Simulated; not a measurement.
# As2O: a trial structure relaxed

Aim: relax As2O from this start, Th2Ag type (I4/mcm, No. 140), and see where it ends.

Program: an electronic-structure code. Level of theory: DFT PBE, scalar-relativistic, plane waves, PAW. These are calculated values, not measurements.

## (1) The structure to begin with

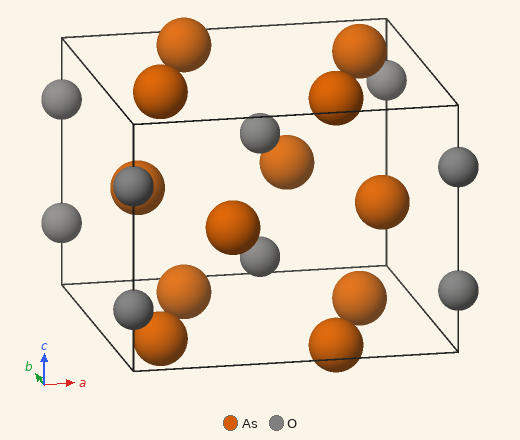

Start, viewed slightly off an axis; arsenic orange, oxygen grey. Atoms on the faces are drawn again on the opposite ones. The cell drawn here is the conventional one.

As a file:

```cif
data_structure
_symmetry_space_group_name_H-M 'P 1'
_symmetry_Int_Tables_number 1
_cell_length_a 5.1833
_cell_length_b 5.1833
_cell_length_c 5.1833
_cell_angle_alpha 103.215
_cell_angle_beta 103.215
_cell_angle_gamma 122.875
_cell_volume 102.72
loop_
_atom_site_label
_atom_site_type_symbol
_atom_site_fract_x
_atom_site_fract_y
_atom_site_fract_z
_atom_site_occupancy
As1 As 0.15850 0.65850 0.81700 1
As2 As 0.65850 0.84150 0.50000 1
As3 As 0.84150 0.34150 0.18300 1
As4 As 0.34150 0.15850 0.50000 1
O1 O 0.75000 0.75000 0.00000 1
O2 O 0.25000 0.25000 0.00000 1
```

This is candidate A: Th2Ag type (I4/mcm, No. 140).

## (2) A first look at the start (candidate A)

input.yaml reads:

```yaml
crystal:
  lattice:
    - [-3.2190952602, 3.2190952602, 2.4782495983]
    - [3.2190952602, -3.2190952602, 2.4782495983]
    - [3.2190952602, 3.2190952602, -2.4782495983]
  atoms:
    - { symbol: As, position: [0.1585, 0.6585, 0.817] }
    - { symbol: As, position: [0.6585, 0.8415, 0.5] }
    - { symbol: As, position: [0.8415, 0.3415, 0.183] }
    - { symbol: As, position: [0.3415, 0.1585, 0.5] }
    - { symbol: O, position: [0.75, 0.75, 0.0] }
    - { symbol: O, position: [0.25, 0.25, 0.0] }
basis:
  ecutwfc: 420
kpoints:
  mp_grid: { grid: [4, 4, 4] }
hamiltonian:
  xc: pbe
scf:
  occupations: { method: gaussian, width: 0.1 }
  lower_state_search: "off"
output:
  forces: true
  stress: true
  eigenvalues: true
```

Command:

```console
$ dft run input.yaml --threads 1 --pin off --max-ram 2560MiB --backend cpu --events-out ev --progress --plain --runs-dir out
```

The log of the run (excerpt; [...] marks lines left out):

```text
[...]
SCF converged after 7 iterations
Free energy (F): -20550.348592 eV
[...]
E sigma→0 (E₀):  -20550.327217 eV
Entropy (-TS):   -0.042751 eV (-7.125 meV/atom)
Fermi energy:    9.514129 eV
[...]
--- Forces (eV/Å), atoms counted from 1 ---
  atom   1  As     0.01157992     0.01157992     0.00000000
  atom   2  As    -0.01157992     0.01157992    -0.00000000
  atom   3  As    -0.01157992    -0.01157992     0.00000000
  atom   4  As     0.01157992    -0.01157992     0.00000000
  atom   5  O     -0.00000000    -0.00000000     0.00000000
  atom   6  O      0.00000000    -0.00000000     0.00000000
[...]
--- Stress (GPa, compression-positive) ---
      -12.856894       0.000000       0.000000
        0.000000     -12.856894      -0.000000
        0.000000       0.000000      -5.901250
  P = ⅓ Tr σ = -10.5383 GPa (-105.383 kbar)
--- Band table (eV; the first three rows and the last of 13) ---
[...]
```

Wall time 3.4 s (1 thread of Arm Neoverse V2, shared host); peak memory 0.36 GiB.

From the probe: pressure -10.5 GPa, largest force 0.02 eV/Å, gap on this mesh none (metal). With stress or forces this large, a rough relaxation on a coarse mesh goes ahead of the careful one.

(Part 1 of 3 ends here.)
